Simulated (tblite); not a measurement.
Geometry relaxation, with input and output: C5H12OSSi

C5H12OSSi, computed with GFN2-xTB geometry optimisation, gas phase (tblite 0.8.0).

It belongs to a series of runs on one base structure; here: H on C replaced by SH.

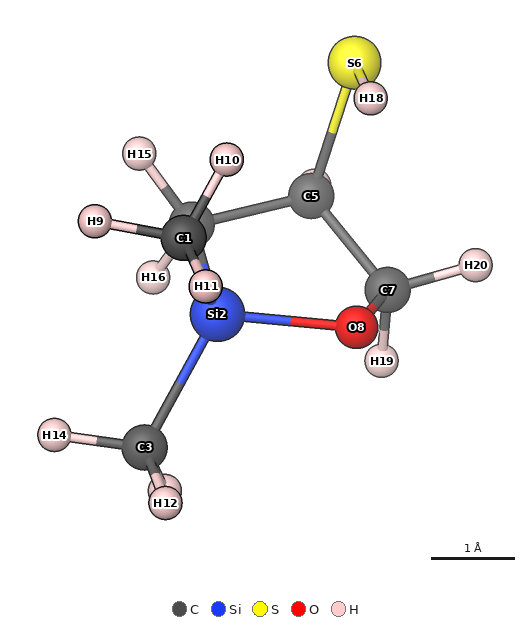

Fig. 1: The input geometry (ball-and-stick view, seen at an oblique angle; atoms are numbered from 1 in the order of the input). Bond lengths as drawn: C–C 1.54 to 1.55 Å, C–H 1.08 to 1.11 Å, C–O 1.45 Å, C–S 1.83 Å, C–Si 1.84 to 1.92 Å, H–S 1.34 Å and O–Si 1.70 Å.

### The input
```
{"job": {"kind": "relax", "xc": "GFN2-xTB", "basis": "xTB"}, "charge": 0, "multiplicity": 1}
C     -0.748700     1.987100     0.645100
Si    -0.705500     0.219400     0.104300
C     -2.376500    -0.460000    -0.272000
C      0.485300    -0.017700    -1.382600
C      1.690900    -0.736600    -0.717400
S      2.974700     0.473900    -0.221500
C      1.166700    -1.525500     0.491500
O      0.164200    -0.757600     1.197600
H     -1.197900     2.615100    -0.130100
H      0.240900     2.374400     0.858200
H     -1.358000     2.105400     1.553400
H     -3.038700    -0.423600     0.606400
H     -2.332300    -1.496300    -0.596500
H     -2.860900     0.121700    -1.073200
H      0.727800     0.921100    -1.879000
H     -0.004000    -0.696000    -2.076500
H      2.178100    -1.400400    -1.440100
H      2.322000     0.960500     0.844100
H      0.700500    -2.463500     0.169000
H      1.966400    -1.790600     1.207700
```

The first line tells a small driver script what to run in tblite; the rest is the geometry in Å.

Run as:
```bash
OMP_NUM_THREADS=1 python <driver script> task.json out
```

### What the program printed
```
step      E/eV     max force
  0    -704.47870    2.016
  1    -704.60545    0.729
  2    -704.62991    0.413
  3    -704.64742    0.390
  4    -704.66139    0.344
  5    -704.66984    0.251
  6    -704.67626    0.220
  7    -704.68182    0.211
  8    -704.68535    0.167
  9    -704.68739    0.129
 10    -704.68889    0.113
 11    -704.69047    0.128
 12    -704.69211    0.119
 13    -704.69353    0.099
 14    -704.69475    0.092
 15    -704.69604    0.126
 16    -704.69755    0.114
 17    -704.69910    0.100
 18    -704.70044    0.110
 19    -704.70158    0.089
 20    -704.70262    0.074
 21    -704.70350    0.066
 22    -704.70409    0.044
 23    -704.70442    0.054
 24    -704.70464    0.041
 25    -704.70484    0.029
 26    -704.70503    0.029
 27    -704.70520    0.039
 28    -704.70534    0.036
 29    -704.70547    0.024
 30    -704.70559    0.027
 31    -704.70570    0.025
 32    -704.70579    0.030
 33    -704.70589    0.024
 34    -704.70599    0.029
 35    -704.70615    0.039
 36    -704.70636    0.043
 37    -704.70659    0.037
 38    -704.70677    0.026
 39    -704.70690    0.022
 40    -704.70700    0.027
 41    -704.70710    0.031
 42    -704.70721    0.024
 43    -704.70731    0.022
 44    -704.70741    0.026
 45    -704.70756    0.038
 46    -704.70776    0.041
 47    -704.70798    0.044
 48    -704.70819    0.043
 49    -704.70840    0.036
 50    -704.70861    0.050
 51    -704.70879    0.040
 52    -704.70892    0.029
 53    -704.70902    0.033
 54    -704.70915    0.036
 55    -704.70931    0.037
 56    -704.70947    0.031
 57    -704.70958    0.023
 58    -704.70966    0.020
 59    -704.70972    0.017
 60    -704.70978    0.018
 61    -704.70983    0.019
 62    -704.70988    0.018
 63    -704.70995    0.025
 64    -704.71005    0.030
 65    -704.71019    0.037
 66    -704.71037    0.036
 67    -704.71052    0.022
 68    -704.71065    0.022
 69    -704.71073    0.023
 70    -704.71081    0.025
 71    -704.71090    0.031
 72    -704.71103    0.028
 73    -704.71114    0.020
 74    -704.71120    0.018
 75    -704.71124    0.015
 76    -704.71129    0.019
 77    -704.71137    0.019
 78    -704.71143    0.015
 79    -704.71147    0.015
 80    -704.71150    0.024
 81    -704.71154    0.016
 82    -704.71162    0.017
 83    -704.71169    0.017
 84    -704.71176    0.018
 85    -704.71181    0.017
 86    -704.71186    0.016
 87    -704.71190    0.014
 88    -704.71193    0.014
 89    -704.71196    0.014
 90    -704.71200    0.015
 91    -704.71204    0.015
 92    -704.71209    0.022
 93    -704.71216    0.024
 94    -704.71227    0.028
 95    -704.71246    0.033
 96    -704.71270    0.031
 97    -704.71280    0.045
 98    -704.71270    0.067
 99    -704.71296    0.016
100    -704.71299    0.014
101    -704.71306    0.010
```

### Trajectory as extended XYZ (Å, eV, eV/Å), 5 of the 102 frames kept, from step=0 to step=101
```
20
Properties=species:S:1:pos:R:3:forces:R:3 step=0 energy=-704.47870
C    -0.7487    1.9871    0.6451   -0.4350   1.0870   0.5990
Si   -0.7055    0.2194    0.1043    1.6930  -0.9390   0.5640
C    -2.3765   -0.4600   -0.2720   -1.5740  -0.2490  -0.2100
C     0.4853   -0.0177   -1.3826   -0.0960  -0.3410   0.9010
C     1.6909   -0.7366   -0.7174   -0.6010   0.2800  -0.4090
S     2.9747    0.4739   -0.2215   -0.1320  -0.0850   0.1630
C     1.1667   -1.5255    0.4915   -0.3780   0.4290   0.6370
O     0.1642   -0.7576    1.1976    0.3690   0.1000  -1.4830
H    -1.1979    2.6151   -0.1301    0.1220  -0.1440   0.2370
H     0.2409    2.3744    0.8582    0.0150   0.1190   0.0340
H    -1.3580    2.1054    1.5534    0.2670   0.0230  -0.3560
H    -3.0387   -0.4236    0.6064    0.2510   0.0020  -0.3870
H    -2.3323   -1.4963   -0.5965   -0.0720   0.0050  -0.0160
H    -2.8609    0.1217   -1.0732    0.1580  -0.3020   0.3940
H     0.7278    0.9211   -1.8790    0.2740  -0.3510  -0.0420
H    -0.0040   -0.6960   -2.0765    0.2460   0.0320  -0.2900
H     2.1781   -1.4004   -1.4401    0.1080   0.0740   0.2370
H     2.3220    0.9605    0.8441    0.0430  -0.1280  -0.1980
H     0.7005   -2.4635    0.1690    0.0130   0.0950  -0.1350
H     1.9664   -1.7906    1.2077   -0.2710   0.2920  -0.2400
20
Properties=species:S:1:pos:R:3:forces:R:3 step=25 energy=-704.70484
C    -0.7505    2.0224    0.6943    0.0060   0.0000   0.0080
Si   -0.6862    0.2389    0.0489    0.0260  -0.0080   0.0040
C    -2.4199   -0.4678   -0.2712   -0.0050  -0.0050  -0.0020
C     0.5129   -0.0589   -1.4137    0.0260  -0.0080  -0.0070
C     1.6897   -0.7556   -0.7391   -0.0080  -0.0190   0.0200
S     2.9618    0.4481   -0.2024   -0.0040   0.0180  -0.0030
C     1.1508   -1.4982    0.4847   -0.0170  -0.0030   0.0040
O     0.1562   -0.7224    1.0975    0.0140  -0.0010  -0.0020
H    -1.2216    2.6725   -0.0348   -0.0090  -0.0150  -0.0040
H     0.2328    2.4283    0.9115    0.0080   0.0070   0.0010
H    -1.3384    2.0754    1.6041    0.0050  -0.0100   0.0140
H    -3.0164   -0.4166    0.6332   -0.0080   0.0010   0.0110
H    -2.3809   -1.5082   -0.5794   -0.0120  -0.0160  -0.0100
H    -2.9446    0.0879   -1.0398    0.0010   0.0210  -0.0090
H     0.8496    0.8350   -1.9321   -0.0140   0.0030  -0.0220
H     0.0765   -0.7227   -2.1601    0.0070   0.0000  -0.0010
H     2.2271   -1.4333   -1.4050   -0.0070   0.0070   0.0140
H     2.2414    0.9366    0.8036    0.0100   0.0190  -0.0040
H     0.7178   -2.4555    0.1686    0.0020   0.0060   0.0030
H     1.9368   -1.6954    1.2195   -0.0230   0.0010  -0.0150
20
Properties=species:S:1:pos:R:3:forces:R:3 step=50 energy=-704.70861
C    -0.7466    2.0066    0.7105    0.0010  -0.0060  -0.0080
Si   -0.6806    0.2309    0.0407    0.0080  -0.0010   0.0210
C    -2.4262   -0.4441   -0.2886    0.0060   0.0110  -0.0060
C     0.5216   -0.0840   -1.4173   -0.0110   0.0000   0.0040
C     1.7026   -0.7559   -0.7266   -0.0310  -0.0390   0.0040
S     2.9596    0.4620   -0.1935    0.0000   0.0360  -0.0040
C     1.1556   -1.5010    0.4917   -0.0150  -0.0030   0.0230
O     0.1512   -0.7315    1.0954    0.0010  -0.0030  -0.0150
H    -1.2912    2.6462    0.0245    0.0000  -0.0050   0.0090
H     0.2359    2.4444    0.8623   -0.0150  -0.0030  -0.0010
H    -1.2702    2.0271    1.6612    0.0240   0.0020  -0.0110
H    -3.0168   -0.4073    0.6210    0.0030  -0.0090  -0.0050
H    -2.4160   -1.4738   -0.6340    0.0030   0.0060   0.0050
H    -2.9394    0.1525   -1.0344   -0.0140   0.0020  -0.0070
H     0.8436    0.7957   -1.9682    0.0080  -0.0010   0.0050
H     0.0881   -0.7783   -2.1378    0.0010   0.0130  -0.0150
H     2.2530   -1.4330   -1.3815    0.0100  -0.0040  -0.0050
H     2.2073    1.0085    0.7579    0.0050  -0.0030   0.0030
H     0.7297   -2.4601    0.1706    0.0130   0.0090   0.0030
H     1.9337   -1.6943    1.2345    0.0030  -0.0020  -0.0010
20
Properties=species:S:1:pos:R:3:forces:R:3 step=76 energy=-704.71129
C    -0.7292    1.9900    0.7131    0.0010  -0.0120  -0.0060
Si   -0.6910    0.2172    0.0332    0.0040  -0.0040  -0.0020
C    -2.4437   -0.4266   -0.3165    0.0020  -0.0010   0.0040
C     0.5173   -0.1012   -1.4175    0.0010   0.0020  -0.0030
C     1.7002   -0.7581   -0.7159   -0.0080  -0.0070   0.0060
S     2.9387    0.4864   -0.1952    0.0090   0.0150   0.0080
C     1.1629   -1.4963    0.5116   -0.0050  -0.0070  -0.0030
O     0.1276   -0.7513    1.0919    0.0010  -0.0070  -0.0150
H    -1.3776    2.6120    0.1066   -0.0030   0.0060   0.0070
H     0.2506    2.4577    0.7384   -0.0050   0.0110  -0.0050
H    -1.1227    1.9922    1.7245    0.0000   0.0090   0.0020
H    -3.0308   -0.4256    0.5956    0.0000   0.0010   0.0090
H    -2.4475   -1.4395   -0.7077    0.0100  -0.0050  -0.0010
H    -2.9539    0.2084   -1.0324    0.0000   0.0010  -0.0010
H     0.8387    0.7799   -1.9667    0.0020   0.0040  -0.0020
H     0.0947   -0.7967   -2.1430   -0.0040  -0.0040   0.0060
H     2.2615   -1.4342   -1.3632    0.0020   0.0040   0.0090
H     2.1838    1.0220    0.7607    0.0080  -0.0060  -0.0030
H     0.7741   -2.4757    0.2069   -0.0080  -0.0010  -0.0060
H     1.9412   -1.6500    1.2641   -0.0060   0.0010  -0.0020
20
Properties=species:S:1:pos:R:3:forces:R:3 step=101 energy=-704.71306
C    -0.7234    1.9996    0.6977    0.0000   0.0080  -0.0010
Si   -0.6900    0.2242    0.0237   -0.0020  -0.0030   0.0020
C    -2.4407   -0.4274   -0.3195   -0.0010  -0.0020   0.0040
C     0.5247   -0.1013   -1.4202    0.0010   0.0010   0.0000
C     1.7034   -0.7523   -0.7064   -0.0030  -0.0090   0.0010
S     2.9255    0.4977   -0.1579   -0.0010  -0.0030   0.0010
C     1.1497   -1.5006    0.5064    0.0000  -0.0040   0.0040
O     0.1187   -0.7495    1.0862    0.0040  -0.0010  -0.0050
H    -1.4765    2.5819    0.1788    0.0050   0.0030   0.0040
H     0.2264    2.5148    0.5864   -0.0070  -0.0020  -0.0020
H    -0.9783    1.9992    1.7529    0.0020  -0.0040  -0.0070
H    -3.0141   -0.4490    0.6013   -0.0050  -0.0020   0.0000
H    -2.4370   -1.4335   -0.7284   -0.0010   0.0020   0.0020
H    -2.9678    0.2143   -1.0168    0.0070  -0.0010   0.0000
H     0.8481    0.7750   -1.9757    0.0000   0.0020  -0.0030
H     0.1065   -0.8060   -2.1395   -0.0020   0.0060  -0.0030
H     2.2786   -1.4208   -1.3491    0.0050   0.0000  -0.0010
H     2.1706    0.9889    0.8206   -0.0020   0.0060   0.0030
H     0.7516   -2.4708    0.1841   -0.0010   0.0040   0.0000
H     1.9187   -1.6737    1.2639    0.0020   0.0010   0.0000
```

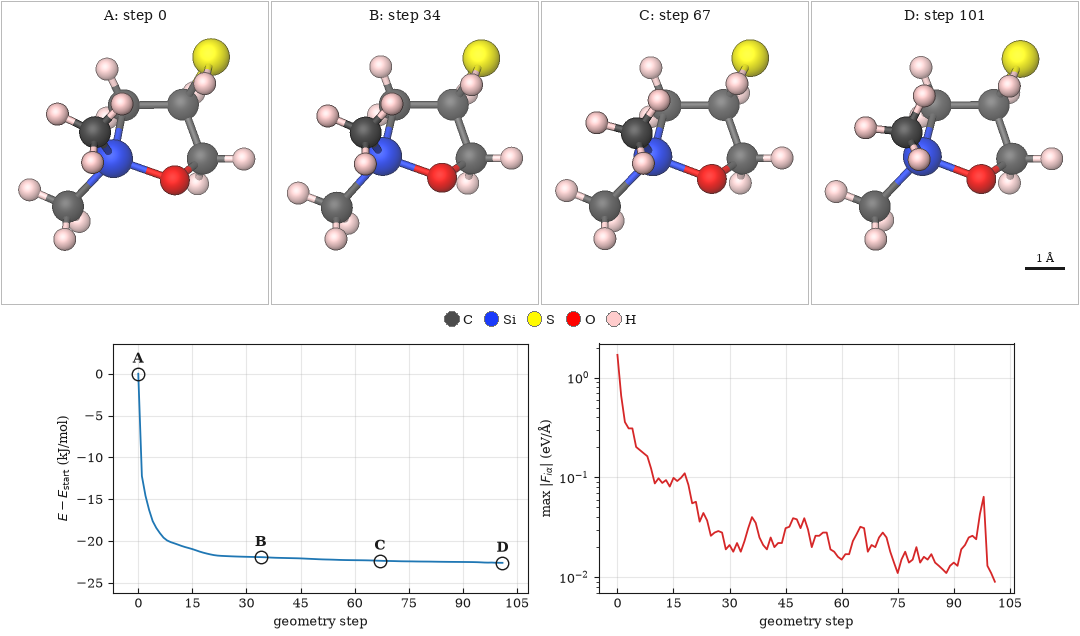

Fig. 2: Frames of the relaxation (ball-and-stick view, seen at a tilt) above the curves, on which the letters mark them (steps are counted from 0).

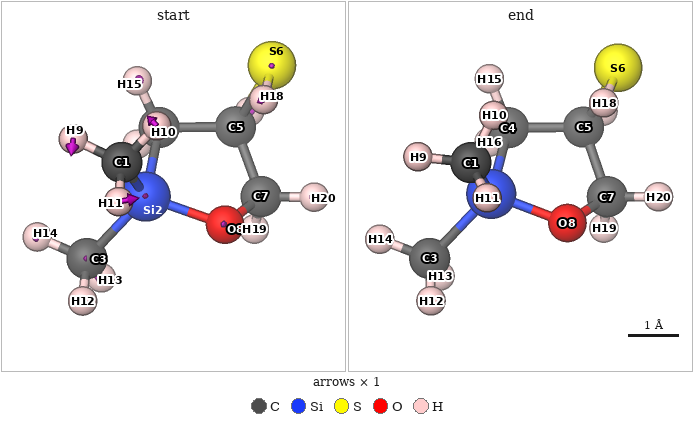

Fig. 3: Before (left) and after (right) the relaxation, at one scale (ball-and-stick view, seen at a tilt). The pink arrows give the displacements, at true length. The atom that moves furthest after the best rigid fit is H11 (0.44 Å). By element the largest moves are H 0.44 Å, O 0.12 Å, C 0.10 Å, S 0.08 Å, Si 0.08 Å. Distances before and after: Si2–C3 1.843 → 1.899 Å, Si2–O8 1.705 → 1.653 Å, C1–Si2 1.849 → 1.899 Å, C7–O8 1.447 → 1.401 Å. Among the angles that change: C1–Si2–C4 111.0° → 116.0°, Si2–C4–H16 107.0° → 111.3°, C5–C4–H15 114.9° → 110.7°. The energy falls by 22.6 kJ/mol in 101 geometry steps. Largest force component: 1.7 eV/Å at the start, 0.009 eV/Å at the end. (Atoms are counted from 1 in the order of the input.)

### Key numbers

| quantity | value |
| --- | --- |
| outcome | converged |
| total energy | −704.7131 eV |
| hardware | 1 CPU thread, shared host |
| wall time | 0.87 s |
| peak memory | 0.18 GiB |

Hardware: one thread of Arm Neoverse V1. The machine was shared with other jobs.
